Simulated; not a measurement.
Single-point calculation of GaO

System: GaO (R3m, 4 atoms in the cell).
Method: DFT PBEsol, scalar-relativistic, plane waves, PAW, no spin polarisation.

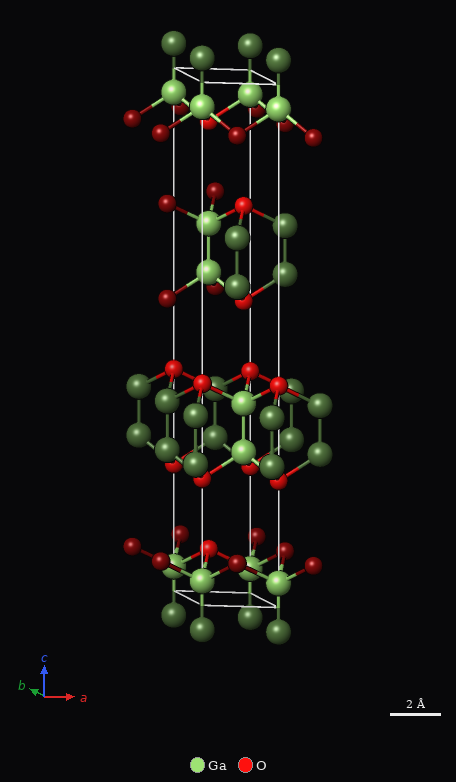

The input geometry (ball-and-stick view of the cell 3 times as large as that of the calculation, set on its symmetry axes, seen slightly off an axis; neighbours outside the cell are drawn fainter). An atom can appear more than once, as a periodic image. Near neighbours in the periodic cell (some may lie outside the picture): Ga has 1 Ga at 2.00 Å and 3 O at 2.03 Å; O has 3 Ga at 2.03 Å.

## The input
```yaml
crystal:
  lattice:
    - [1.5502212592, 0.8950206613, 7.1508020144]
    - [-1.5502212592, 0.8950206613, 7.1508020144]
    - [0.0, -1.7900413226, 7.1508020144]
  atoms:
    - { symbol: Ga, position: [0.04681344, 0.04681344, 0.04681344] }
    - { symbol: Ga, position: [0.95353952, 0.95353952, 0.95353952] }
    - { symbol: O, position: [0.75767237, 0.75767237, 0.75767237] }
    - { symbol: O, position: [0.57597467, 0.57597467, 0.57597467] }
basis:
  ecutwfc: 420
kpoints:
  mp_grid: { grid: [6, 6, 6] }
hamiltonian:
  xc: pbesol
scf:
  occupations: { method: gaussian, width: 0.1 }
output:
  forces: true
  stress: true
  eigenvalues: true
```

Launched with:
```bash
dft run input.yaml --threads 2 --pin off --max-ram 6144MiB --backend cpu --events-out ev --progress --plain --runs-dir out
```

## Log
```
basis.fft_grid_basis auto: the FFT boxes are laid along the combinations [[1, 0, -1], [0, 1, -1], [0, 0, 1]] of the cell's own vectors, 3.100, 3.100 and 7.371 Å long. The dense box has 24×24×50 points. Along the cell's own vectors, as sized, it would have 50×50×50, 4.34 times as many. Of the 6 symmetry operations that the crystal satisfies within crystal.symmetry.tolerance (time reversal apart; of a slab, those that keep its plane) the dense box along the cell's own vectors carries 6, and the one as laid loses 4 of those. basis.fft_grid_basis: typed keeps the cell's own vectors: state it where this run's energies or levels are differenced outside the engine with another run's, or held beside a run that keeps those vectors.
Engine: dft, x86_64-unknown-linux-gnu
Pseudopotentials: kind: paw
Pseudopotential: Ga, paw, valence charge 13, recommended cutoff 420 eV (normal), Ga.paw
Pseudopotential: O, paw, valence charge 6, recommended cutoff 420 eV (normal), O.paw
Functional definition: PBEsol
  exchange = pbesol_x
  correlation = pbesol_c
Crystal: 4 atoms, lattice volume = 59.530 Å³
Basis set: ecut = 420 eV, 1157 PW (Γ), FFT grids on a1−a3, a2−a3, a3, exchange–correlation on 48×48×100 points (8 copies of the dense FFT grid, shifted against one another)
Bands: 23, of which v1, the nominal top of the filled ones, is band 19 counted from 1 (18 counted from 0)
Symmetry: 6 space group operations
Space group: R3m (ITA 160), of the structure as read, at distance tolerance 3.9e-5 Å
k-points: 32 of 216 (time reversal used)
Non-local potential: Ga, projectors of the file, l = 0: 2, l = 1: 2, l = 2: 3, l = 3: 1
Non-local potential: O, projectors of the file, l = 0: 2, l = 1: 2, l = 2: 1
PAW form: soft (Blöchl's): semilocal exchange-correlation on the pseudo side does not see the compensation charge
PAW frozen core: Ga, regenerated for the run's functional, and the local potential with it (the file was generated under x = pbe(κ = 0.804, μ = 0.2195149727645171), c = pbe(β = 0.06672455060314922))
PAW frozen core: O, regenerated for the run's functional, and the local potential with it (the file was generated under x = pbe(κ = 0.804, μ = 0.2195149727645171), c = pbe(β = 0.06672455060314922))
PAW one-centre angular grid: Ga, 590 points (default); XC on 64 Gauss nodes
PAW one-centre angular grid: O, 110 points (default); XC on 64 Gauss nodes
Initial density: superposition of atomic densities (neutral atoms: chi_scale 0, normalization atom), corrected by the library's trained network
Initial wavefunctions: pseudopotential atomic-orbital guess
Functional: x = pbesol(κ = 0.804, μ = 0.12345679012345678), c = pbesol(β = 0.046)
SCF iter   1: F=—  HF=-8607.092763 eV  |F-HF|=—  |Δ(HF+E_count)|=         —  Δρ=1.39e-2  dr2=8.91e-2  ethr=1.77e-3  ⟨swp⟩=5.9  Hψ=3191  notcnv=0
preconditioner: auto → none  [insulator: Δε(μ)=2.034 eV  Ē_g=15.918 eV  σ=0.100 eV  W_gap=1.00  n_scr=16 (ndim 8)  ℏωp=29.7 eV  f_vac=0.195  D(μ)=0.00/eV (n_scr^D=0)  ε∞_Penn≈4.5]
SCF iter   2: F=—  HF=-8607.082115 eV  |F-HF|=—  |Δ(HF+E_count)|=   1.06e-2  Δρ=1.01e-2  dr2=7.69e-2  ethr=2.35e-4  ⟨swp⟩=2.0  Hψ=1728  notcnv=0
SCF iter   3: F=—  HF=-8607.068360 eV  |F-HF|=—  |Δ(HF+E_count)|=   1.38e-2  Δρ=2.82e-3  dr2=5.92e-3  ethr=2.02e-4  ⟨swp⟩=2.1  Hψ=1042  notcnv=0
SCF iter   4: F=—  HF=-8607.067384 eV  |F-HF|=—  |Δ(HF+E_count)|=   9.76e-4  Δρ=7.49e-4  dr2=2.17e-4  ethr=1.56e-5  ⟨swp⟩=1.9  Hψ=987  notcnv=0
SCF iter   5: F=—  HF=-8607.067403 eV  |F-HF|=—  |Δ(HF+E_count)|=   1.83e-5  Δρ=1.73e-4  dr2=1.80e-5  ethr=5.70e-7  ⟨swp⟩=2.1  Hψ=1003  notcnv=0
SCF iter   6: F=—  HF=-8607.067428 eV  |F-HF|=—  |Δ(HF+E_count)|=   2.49e-5  Δρ=9.35e-5  dr2=5.25e-6  ethr=4.74e-8  ⟨swp⟩=2.0  Hψ=1288  notcnv=0
SCF iter   7: F=—  HF=-8607.067427 eV  |F-HF|=—  |Δ(HF+E_count)|=   7.79e-7  Δρ=3.55e-5  dr2=3.23e-7  ethr=1.38e-8  ⟨swp⟩=2.0  Hψ=907  notcnv=0
SCF iter   8: F=-8607.067427 eV  HF=-8607.067427 eV  |F-HF|=3.90e-8  |Δ(HF+E_count)|=   1.52e-7  Δρ=1.05e-5  dr2=2.21e-8  ethr=2.63e-10  ⟨swp⟩=6.0  Hψ=3384  notcnv=0
SCF 1 converged in 8 iterations: F = -8607.067427 eV  dr2 = 2.21e-8
  greatest PAW one-centre occupation: 0.995 electrons in one spin orbital (limit 2), on the Ga atom at site 0 (counted from 0), in its partial waves of l = 2
```

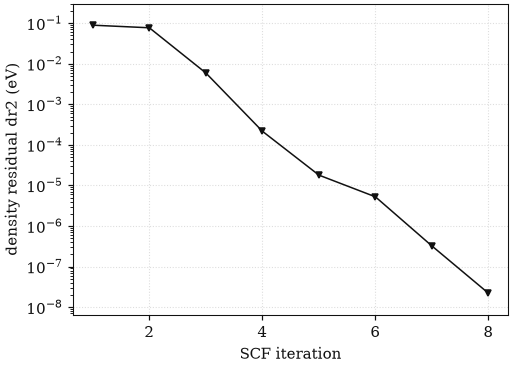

Convergence of the self-consistent field: density residual dr2 against the SCF iteration. The residual falls at every step.

```
SCF converged after 8 iterations
Free energy (F): -8607.067427 eV
Harris-Foulkes:  -8607.067427 eV  (|F-HF|=3.90e-8)
Internal energy: -8607.067427 eV  (E = F + TS)
E sigma→0 (E₀):  -8607.067427 eV
Fermi energy:    6.029803 eV
--- Per-component energies (eV) ---
  E_band       = -193.720582
  E_kinetic    = 577.129663
  E_local      = -5799.217222  (includes V_loc(G=0)·N_el)
  E_nonlocal   = 950.286046
  E_hartree    = 2636.904057
  E_xc         = -282.347818
  E_vxc        = -302.564421  (∫ρ·V_xc dr)
  E_paw        = -4202.922492  (= ΣΔE_a)
  E_vpaw       = -893.163453  (= ΣTr[D̂ρ^β])
  E_aug_tail   = 0.004435  (compensation charges beyond the density's cutoff)
  E_ewald      = -2488.700627
  E_core_change = 1.796531  (= ΣΔE_core)
  E_smearing   = -0.000000  (= −TS)
  E_closure    = -0.000000  (closes the sum)
  Σ components = -8607.067427   (vs F -8607.067427, Δ=0.00e0)
--- Forces (eV/Å), atoms counted from 1 ---
  atom   1  Ga     0.00000000    -0.00000000     9.43058860
  atom   2  Ga     0.00000000     0.00000000    -9.44292988
  atom   3  O     -0.00000000     0.00000000    -2.36959349
  atom   4  O     -0.00000000    -0.00000000     2.38193899
  max |Σ_I F_I| component: 4.22e-6 eV/Å
--- Stress (GPa, compression-positive) ---
      -11.865140      -0.000000      -0.000000
       -0.000000     -11.865140      -0.000000
        0.000000      -0.000000      25.751193
  P = ⅓ Tr σ = 0.6736 GPa (6.736 kbar)
--- Band table (eV; the first three rows and the last of 32) ---
  k-point 0: bands = ["-12.5825", "-12.3972", "-9.6383", "-9.0954", "-9.0954", "-8.8438", "-8.8438", "-8.7256", "-8.7256", "-8.3631", "-8.3631", "-8.2089", "-3.0927", "2.4182", "3.9087", "3.9087", "3.9805", "3.9805", "4.3844", "7.6911", "10.0320", "14.2308", "14.2308"]
  k-point 1: bands = ["-12.4328", "-12.2821", "-9.6295", "-9.1045", "-9.0984", "-8.8178", "-8.7929", "-8.6821", "-8.6817", "-8.3703", "-8.3487", "-8.1551", "-2.6826", "2.0120", "2.7630", "3.3452", "3.6466", "3.7666", "4.6644", "8.7404", "10.6964", "11.8501", "13.7017"]
  k-point 2: bands = ["-12.1511", "-12.0610", "-9.6118", "-9.1252", "-9.1147", "-8.6851", "-8.6400", "-8.6161", "-8.5924", "-8.3857", "-8.2266", "-8.0464", "-1.8696", "0.6081", "1.4488", "3.1484", "3.3039", "3.3609", "4.5557", "8.0147", "10.2205", "12.9505", "13.1875"]
  k-point 31: bands = ["-12.5495", "-12.4321", "-9.6364", "-9.0954", "-9.0954", "-8.8438", "-8.8438", "-8.7256", "-8.7256", "-8.3630", "-8.3630", "-8.2153", "-3.0447", "2.1091", "3.8961", "3.8961", "3.9938", "3.9938", "4.9535", "7.1626", "10.3522", "14.2249", "14.2249"]
```

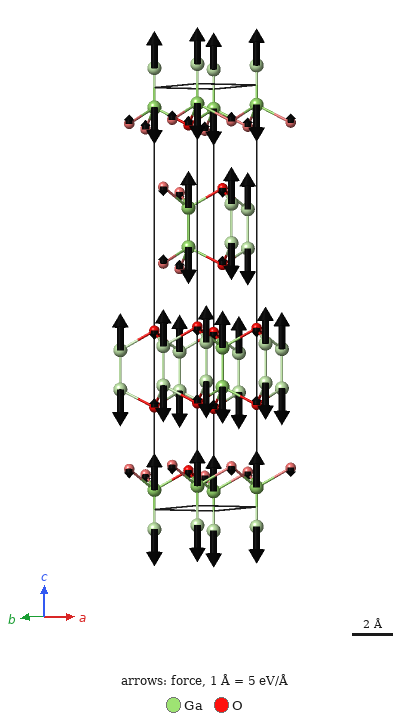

Forces on the atoms as black arrows (ball-and-stick view of the cell 3 times as large as that of the calculation, set on its symmetry axes, seen at an oblique angle; neighbours outside the cell are drawn fainter). The largest act on Ga2 (9.44 eV/Å); Ga1 (9.43 eV/Å). Atoms are counted from 1 in the order of the input and aren't labelled in the picture. The geometry is not a stationary point of this energy.

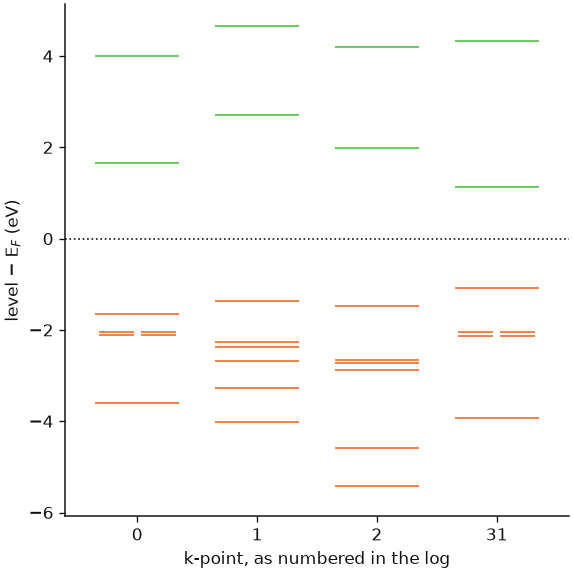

Kohn–Sham levels near the Fermi level (dotted) at the few k-points that the log prints; levels within 0.02 eV of each other stand side by side. Among these points the highest filled and lowest empty levels are 2.21 eV apart; the gap on the full mesh, 2.08 eV, has an edge at a point that isn't printed.

## Summary

| quantity | value |
| --- | --- |
| outcome | converged |
| space group (tolerance 0.01 Å) | R3m (160) |
| electrons treated | 38 |
| free energy | −8607.0674 eV |
| Fermi energy | 6.030 eV |
| gap on the k-point mesh | 2.08 eV |
| pressure | 0.67 GPa |
| largest force (length of the vector) | 9.443 eV/Å |
| hardware | 2 threads of Intel Xeon (Sapphire Rapids), 32 GiB of memory available, shared host |
| wall time | 1.6 s (CPU time 2.9 s) |
| peak memory | 0.43 GiB |
